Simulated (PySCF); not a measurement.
**SiH₂OF₂: single-point calculation**

- system: SiH₂OF₂, SMILES O[SiH](F)F
- method: CASSCF/pob-TZVP, RHF (PySCF 2.14.0)

The geometry comes from this level: embedded from SMILES, force field.

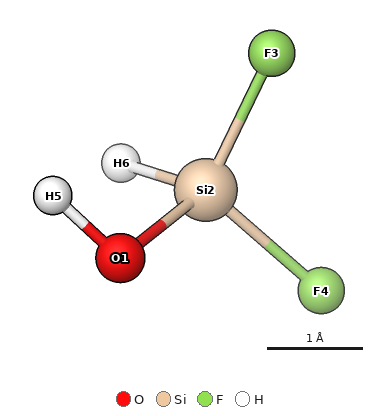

*The structure as given in the input (ball-and-stick view, seen at a tilt; atoms are numbered from 1 in the order of the input).*

Input (calc.py)
```python
from pyscf import gto, scf, mcscf
from rdkit import Chem
from rdkit.Chem import AllChem

rd = Chem.AddHs(Chem.MolFromSmiles('O[SiH](F)F'))
AllChem.EmbedMolecule(rd, randomSeed=20)
AllChem.UFFOptimizeMolecule(rd)
xyz = rd.GetConformer().GetPositions()
geom = [(a.GetSymbol(), tuple(x)) for a, x in zip(rd.GetAtoms(), xyz)]
for s, x in geom:
    print('%-2s %12.6f %12.6f %12.6f' % (s, *x))

molecule = gto.M(
    atom=geom,
    verbose=3,
    symmetry=True,
    max_memory=1860,
    spin=0,
    basis='pob-tzvp',
)

mf = scf.RHF(molecule)
mf.kernel()

cas = mcscf.CASSCF(mf, 4, 4)
cas.fix_spin_(ss=0.0)
cas.natorb = True
cas.kernel()
e_tot = cas.e_tot
print('E(%s) = %.9f' % ('CASSCF', e_tot))
dip = mf.dip_moment()
pop, q = mf.mulliken_pop()
```

Hardware: 1 thread of Intel Xeon @ 2.50GHz (Skylake/Cascade Lake), 64 GiB of memory available, shared host.

Launch command:
```bash
OMP_NUM_THREADS=1 python calc.py
```

The program's output
```
O      1.186221    -0.693918    -0.119504
Si    -0.372667     0.015491    -0.010679
F     -0.422326     1.414039    -0.951764
F     -1.527363    -1.078585    -0.570044
H      1.797023    -0.013861     0.261450
H     -0.660888     0.356833     1.390541
converged SCF energy = -564.090895798278
CASSCF energy = -564.140876015627
CASCI E = -564.140876015627  E(CI) = -6.42309502322144  S^2 = 0.0000000
E(CASSCF) = -564.140876016
Dipole moment(X, Y, Z, Debye):  1.36846,  1.17084,  2.31934
 ** Mulliken pop  **
pop of  0 O 1s            0.79238
pop of  0 O 2s            1.18336
pop of  0 O 3s            0.70338
pop of  0 O 4s            1.08349
pop of  0 O 2px           0.54956
pop of  0 O 2py           0.59984
pop of  0 O 2pz           0.67317
pop of  0 O 3px           0.60295
pop of  0 O 3py           0.63222
pop of  0 O 3pz           0.69499
pop of  0 O 4px           0.39239
pop of  0 O 4py           0.45113
pop of  0 O 4pz           0.48988
pop of  0 O 3dxy          0.01012
pop of  0 O 3dyz          0.00985
pop of  0 O 3dz^2         0.00537
pop of  0 O 3dxz          0.00508
pop of  0 O 3dx2-y2       0.00912
pop of  1 Si 1s           2.00480
pop of  1 Si 2s           0.58305
pop of  1 Si 3s           1.38954
pop of  1 Si 4s           0.03251
pop of  1 Si 5s           0.74077
pop of  1 Si 2px          1.38965
pop of  1 Si 2py          1.38721
pop of  1 Si 2pz          1.39336
pop of  1 Si 3px          0.59979
pop of  1 Si 3py          0.60219
pop of  1 Si 3pz          0.59121
pop of  1 Si 4px          0.13757
pop of  1 Si 4py          0.12668
pop of  1 Si 4pz          0.18854
pop of  1 Si 5px          0.12613
pop of  1 Si 5py          0.12773
pop of  1 Si 5pz          0.29601
pop of  1 Si 3dxy         0.05982
pop of  1 Si 3dyz         0.04746
pop of  1 Si 3dz^2        0.06117
pop of  1 Si 3dxz         0.03478
pop of  1 Si 3dx2-y2      0.05247
pop of  2 F 1s            0.77341
pop of  2 F 2s            1.20144
pop of  2 F 3s            0.74276
pop of  2 F 4s            1.19506
pop of  2 F 2px           0.78035
pop of  2 F 2py           0.70983
pop of  2 F 2pz           0.75345
pop of  2 F 3px           0.83379
pop of  2 F 3py           0.80793
pop of  2 F 3pz           0.82408
pop of  2 F 4px           0.33801
pop of  2 F 4py           0.31415
pop of  2 F 4pz           0.31603
pop of  2 F 3dxy          0.00296
pop of  2 F 3dyz          0.00703
pop of  2 F 3dz^2         0.00316
pop of  2 F 3dxz          0.00161
pop of  2 F 3dx2-y2       0.00493
pop of  3 F 1s            0.77342
pop of  3 F 2s            1.20143
pop of  3 F 3s            0.74343
pop of  3 F 4s            1.19363
pop of  3 F 2px           0.73178
pop of  3 F 2py           0.73693
pop of  3 F 2pz           0.77364
pop of  3 F 3px           0.81686
pop of  3 F 3py           0.81726
pop of  3 F 3pz           0.83217
pop of  3 F 4px           0.31975
pop of  3 F 4py           0.32070
pop of  3 F 4pz           0.32351
pop of  3 F 3dxy          0.00695
pop of  3 F 3dyz          0.00285
pop of  3 F 3dz^2         0.00290
pop of  3 F 3dxz          0.00320
pop of  3 F 3dx2-y2       0.00404
pop of  4 H 1s            0.22857
pop of  4 H 2s            0.28414
pop of  4 H 3s            0.13322
pop of  4 H 2px           0.01834
pop of  4 H 2py           0.02679
pop of  4 H 2pz           0.01823
pop of  5 H 1s            0.23632
pop of  5 H 2s            0.38729
pop of  5 H 3s            0.57342
pop of  5 H 2px           0.00102
pop of  5 H 2py           0.00106
pop of  5 H 2pz           0.01642
 ** Mulliken atomic charges  **
charge of    0O =     -0.88828
charge of    1Si =      2.02755
charge of    2F =     -0.60999
charge of    3F =     -0.60447
charge of    4H =      0.29072
charge of    5H =     -0.21553
```

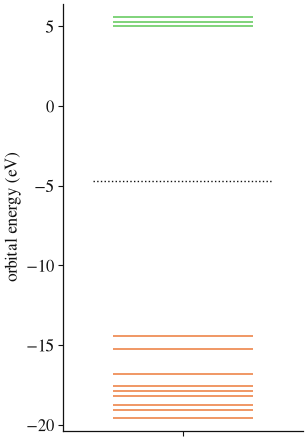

*Orbital energies near the frontier (SCF reference); the dotted line parts filled from empty levels, and levels within 0.02 eV of each other stand side by side.*

Highest filled −14.41 eV, lowest empty 5.00 eV, 19.41 eV apart.

Key numbers

```json
{"quantity": "outcome", "value": "converged"}
{"quantity": "total energy", "value": "−564.140876 hartree"}
{"quantity": "SCF energy", "value": "−564.090896 hartree"}
{"quantity": "CASSCF energy", "value": "−564.140876 hartree"}
{"quantity": "correlation energy", "value": "−0.049980 hartree"}
{"quantity": "basis functions", "value": "88"}
{"quantity": "HOMO of the SCF reference", "value": "−14.41 eV"}
{"quantity": "LUMO of the SCF reference", "value": "5.00 eV"}
{"quantity": "wall time", "value": "80 s"}
{"quantity": "peak memory", "value": "0.29 GiB"}
```
